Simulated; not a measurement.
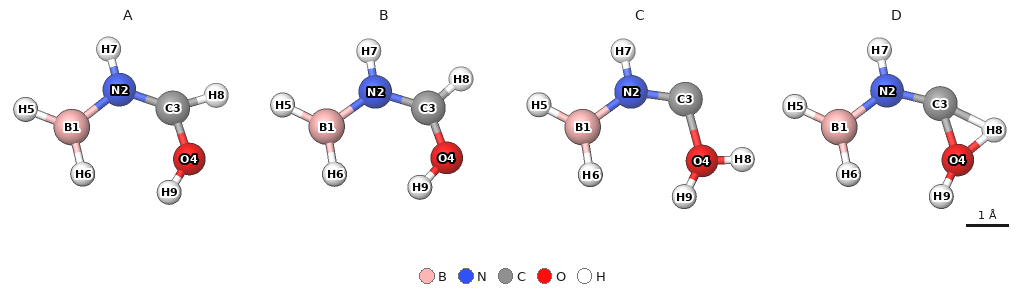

4 geometries from a converged minimum-energy path of CH$_{5}$BNO (charge +1), shuffled. Style: ball-and-stick. Shown at a tilt.

Theory: RKS r2SCAN/6-31G. Settings: 9 movable images; climbing image; force threshold 0.05 eV/Å; iteration limit 60; starting path through a guess of the saddle point.

**Which frame is the transition state?**

D. In order along the path, whose images run from 0 to 10: B (image 0, 0.0 kJ/mol), A (image 2, +82.0 kJ/mol), D (image 5, +390.4 kJ/mol), C (image 8, +277.6 kJ/mol). A hydrogen atom shifts from one atom to another. Breaking: C3–H8 (1.09 → 1.44 at the top → 2.13 Å). Forming: O4–H8 (2.00 → 1.17 at the top → 0.98 Å).

Of two timed runs behind this, the shorter took 40 s of wall time and the longer 97 s, on one thread of AMD EPYC 9R45 (Zen 5). The hosts were shared, and the program was a development build.
